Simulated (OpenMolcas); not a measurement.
**Single-point calculation of HfCl4 (part 1 of 2)**

The run: single-point calculation of HfCl4. Method and program: CASPT2/ANO-R1, sfX2C (OpenMolcas 26.06).

The geometry comes from this level: GFN2-xTB.

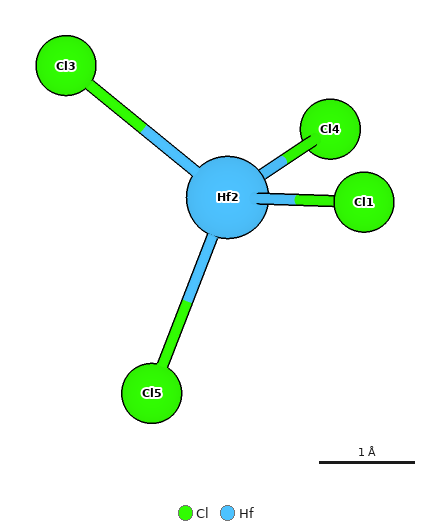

**Figure 1.** The structure (ball-and-stick view, seen at a tilt; atoms are numbered from 1 in the order of the input). Sticks mark near contacts.

Input:
```
&gateway
coord
5
bohr
Cl    -0.10803564    -0.40324866     4.22176155
Hf     0.01139505    -0.00300466     0.00245664
Cl     2.76221268    -2.78409570    -1.63208086
Cl    -3.86097503    -0.74545916    -1.56165077
Cl     1.19542185     3.93580819    -1.03048655
basis=ANO-R1
group=NoSym
ricd
&seward
&rasscf
fileorb=$CurrDir/step2.RasOrb
spin=1
nactel=8 0 0
inactive=66
ras2=9
orblisting=Nothing
orbappear=Compact
&caspt2
shift=0.2
```

Launch command:
```bash
export MOLCAS_MEM=1860
pymolcas step5.input > step5.log
```

The program's output:
```
--- Start Module: gateway ---

                                              &GATEWAY

                       available to each process: 1.9 GB of memory, 1 thread

++    Symmetry information:
      ---------------------

                    Character Table for C1

                             E
                    a        1  x, y, xy, Rz, z, xz, Ry, yz, Rx, I
--

++    Basis set information:
      ----------------------

      Basis set label: CL.ANO-R...4S3P1D.

      Electronic valence basis set:
      ------------------
      Associated Effective Charge  17.000000 au
      Associated Actual Charge     17.000000 au
      Nuclear Model: Finite nucleus - Gaussian distribution
        Gaussian exponent, Xi/bohr**(-2):  3.84638E+08

      Shell  nPrim  nBasis  Cartesian Spherical Contaminant
         s      17       4        X
         p      11       3        X
         d       7       1                 X

      Basis set label: HF.ANO-R...7S5P4D2F.

      Electronic valence basis set:
      ------------------
      Associated Effective Charge  72.000000 au
      Associated Actual Charge     72.000000 au
      Nuclear Model: Finite nucleus - Gaussian distribution
        Gaussian exponent, Xi/bohr**(-2):  1.50087E+08

      Shell  nPrim  nBasis  Cartesian Spherical Contaminant
         s      25       7        X
         p      20       5        X
         d      15       4                 X
         f      10       2                 X

      Basis set label: CL.ANO-R...4S3P1D.

      Electronic valence basis set:
      ------------------
      Associated Effective Charge  17.000000 au
      Associated Actual Charge     17.000000 au
      Nuclear Model: Finite nucleus - Gaussian distribution
        Gaussian exponent, Xi/bohr**(-2):  3.84638E+08

      Shell  nPrim  nBasis  Cartesian Spherical Contaminant
         s      17       4        X
         p      11       3        X
         d       7       1                 X
--

++    Molecular structure info:
      -------------------------

                    ************************************************
                    **** Cartesian Coordinates / bohr, angstrom ****
                    ************************************************

     Center  Label                x              y              z                     x              y              z
        1      CL1             -0.108036      -0.403249       4.221762             -0.057170      -0.213390       2.234060
        2      HF2              0.011395      -0.003005       0.002457              0.006030      -0.001590       0.001300
        3      CL3              2.762213      -2.784096      -1.632081              1.461700      -1.473280      -0.863660
        4      CL4             -3.860975      -0.745459      -1.561651             -2.043140      -0.394480      -0.826390
        5      CL5              1.195422       3.935808      -1.030487              0.632590       2.082740      -0.545310

                    ***************************************
                    *    InterNuclear Distances / bohr    *
                    ***************************************

               1 CL1           2 HF2           3 CL3           4 CL4           5 CL5
    1 CL1      0.000000
    2 HF2      4.239928        0.000000
    3 CL3      6.940766        4.239478        0.000000
    4 CL4      6.902863        4.241806        6.930196        0.000000
    5 CL5      6.936319        4.240653        6.926316        6.911118        0.000000

                    *******************************************
                    *    InterNuclear Distances / angstrom    *
                    *******************************************

               1 CL1           2 HF2           3 CL3           4 CL4           5 CL5
    1 CL1      0.000000
    2 HF2      2.243673        0.000000
    3 CL3      3.672895        2.243435        0.000000
    4 CL4      3.652838        2.244667        3.667302        0.000000
    5 CL5      3.670542        2.244057        3.665249        3.657206        0.000000
--

            Nuclear Potential Energy           1405.00264095 au

--- Stop Module: gateway /rc=_RC_ALL_IS_WELL_ ---
--- Module gateway spent 15 seconds ---

--- Start Module: seward ---

                                              &SEWARD

                       available to each process: 1.9 GB of memory, 1 thread

               SEWARD will generate:
                  Multipole Moment integrals up to order  2
                  Kinetic Energy integrals
                  Nuclear Attraction integrals (finite nuclei - Gaussian type)
                  One-Electron Hamiltonian integrals
                  Velocity integrals
                  Relativistic X2C integrals
                  Orbital angular momentum around (  0.0052  -0.0014   0.0011 )
                  Velocity quadrupole around (  0.0052  -0.0014   0.0011 )
                  Atomic mean-field integrals
                  RI decomposed two-electron repulsion integrals stored Cholesky style
                   - acCD auxiliary basis
                   - CD Threshold:   1.00E-04

                   Integrals are discarded if absolute value <: 1.00E-14
                   Integral cutoff threshold is set to       <: 1.00E-16

            Nuclear Potential Energy           1405.00264095 au

      Basis set specifications :
      Symmetry species         a
      Basis functions          128

--- Stop Module: seward /rc=_RC_ALL_IS_WELL_ ---
--- Module seward spent 10 seconds ---

--- Start Module: rasscf ---

                                              &RASSCF

                       available to each process: 1.9 GB of memory, 1 thread

      Header of the ONEINT file:
      --------------------------

      OrdInt status: non-squared

      Cartesian coordinates in angstrom:
      -----------------------------------------------------
      No.  Label        X            Y            Z
      -----------------------------------------------------
       1   CL1       -0.05717000  -0.21339000   2.23406000
       2   HF2        0.00603000  -0.00159000   0.00130000
       3   CL3        1.46170000  -1.47328000  -0.86366000
       4   CL4       -2.04314000  -0.39448000  -0.82639000
       5   CL5        0.63259000   2.08274000  -0.54531000
      -----------------------------------------------------
      Nuclear repulsion energy = 1405.00264095

++    Wave function specifications:
      -----------------------------

      Number of closed shell electrons         132
      Number of electrons in active shells       8
      Max number of holes in RAS1 space          0
      Max nr of electrons in RAS3 space          0
      Number of inactive orbitals               66
      Number of active orbitals                  9
      Number of secondary orbitals              53
      Spin quantum number                      0.0
      State symmetry                             1
--

++    Orbital specifications:
      -----------------------

      Symmetry species                           1
                                                 a
      Frozen orbitals                            0
      Inactive orbitals                         66
      Active orbitals                            9
      RAS1 orbitals                              0
      RAS2 orbitals                              9
      RAS3 orbitals                              0
      Secondary orbitals                        53
      Deleted orbitals                           0
      Number of basis functions                128
--

++    CI expansion specifications:
      ----------------------------

      Number of CSFs                          5292
      Number of spin combinations             8001
      Number of determinants                 15876
      Number of root(s) required                 1
      Root chosen for geometry opt.              1
      CI root used                               1

      highest root included in the CI            1
      max. size of the explicit Hamiltonian    200
--

++    Optimization specifications:
      ----------------------------

      RASSCF algorithm: LK RI/DF
      Maximum number of macro iterations       200
      Maximum number of SX iterations          100
      Threshold for RASSCF energy            1.000E-08
      Threshold for max MO rotation          1.000E-01
      Threshold for max BLB element          1.000E-04
      Level shift parameter                  5.000E-01
      Make Quasi-Newton update
--

      The MO-coefficients are taken from the file:
      step2.RasOrb
      Title: RASSCF average (pseudo-natural) orbitals

      Total molecular charge    0.00

      ************************************************************************************************************************
      *                                            Wave function control section                                             *
      ************************************************************************************************************************

                                         RASSCF iterations: Energy and convergence statistics
                                         ----------------------------------------------------

          iter iter root      energy       change     param      element    value   shift minimum  type update hh:mm:ss
 Nr of preliminary CI iterations:   4
      Total energies have been shifted. Add               -16000.00 au
        1   1    5    1  -917.85072068    0.00E+00  -4.78E-05   42  71 1 -5.30E-05   0.00   0.00    SX    NO    0:00:01
        2   1    4    1  -917.85072068   -6.87E-09   1.90E-05   70 118 1 -5.99E-06   0.00   0.00    SX    NO    0:00:00
        3   1    4    1  -917.85072068   -4.26E-10  -6.36E-06   68  89 1  2.17E-06   0.00   0.00    SX    NO    0:00:00
        4   5    5    1  -917.85072119   -5.05E-07* -4.86E-05   41  74 1 -4.50E-05   0.00   0.00    SX    NO    0:00:00
        5   1    5    1  -917.85072119   -4.43E-09  -3.19E-05   41  94 1  9.46E-06   0.00   1.16    QN   YES    0:00:00
      Convergence after  5 iterations
        6   3    5    1  -917.85072119   -1.80E-09  -3.19E-05   48 128 1 -7.10E-06   0.00   1.16    QN   YES    0:00:00

      ************************************************************************************************************************
                                                      Wave function printout:
                       occupation of active orbitals, and spin coupling of open shells (u,d: Spin up or down)
      ************************************************************************************************************************

      Note: transformation to natural orbitals
      has been made, which may change the order of the CSFs.

      printout of CI-coefficients larger than  0.05 for root  1
      energy=  -16917.850721
      conf/sym  111111111     Coeff  Weight
             1  222200000   0.97373 0.94815
            31  222000020  -0.05502 0.00303
           230  uu2200d0d  -0.06712 0.00450

      Natural orbitals and occupation numbers for root  1
      sym 1:   1.965811   1.965818   1.997217   1.965203   0.022676   0.022673   0.019438   0.021727   0.019437
```

Run time: the OpenMolcas run behind this (5 atoms in its input) took 42 s (wall time) on one thread of Arm Neoverse V2. The host was shared with other jobs, which can slow a run.
